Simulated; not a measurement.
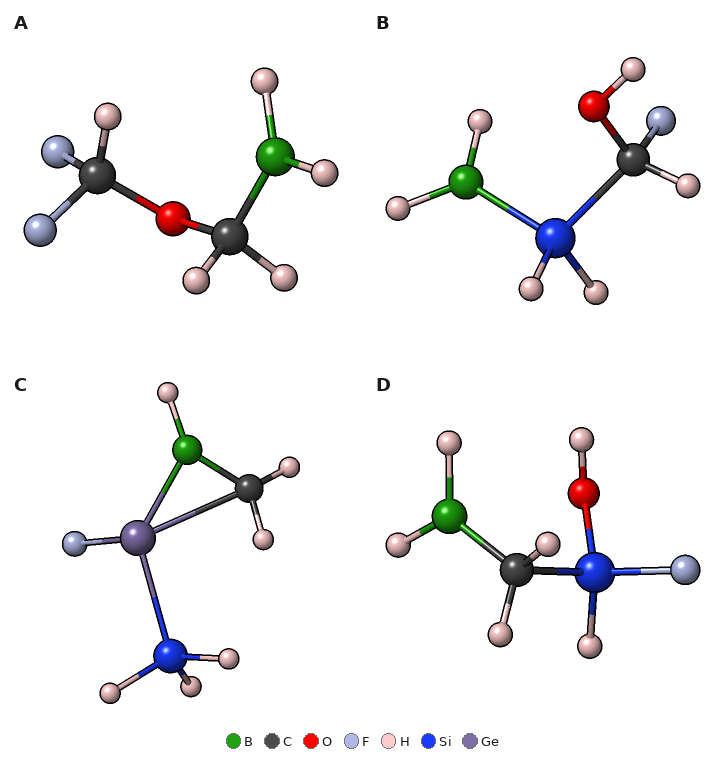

(Drawn from a calculation with the program.)

Question: Match each picture to its SMILES.
(1) [F][Ge@@]1([SiH3])[BH][CH2]1
(2) B[SiH2][C@H](O)F
(3) BC[Si@@H](O)F
(4) BCOC(F)F

Answer: A is (4), B is (2), C is (1), D is (3).

Timing: 4 timed runs behind this (inputs of 11 atoms) took 26 to 37 s of wall time each, on 4 threads of various Arm Neoverse and Intel Xeon processors. The hosts were shared with other jobs. The program was a development build.
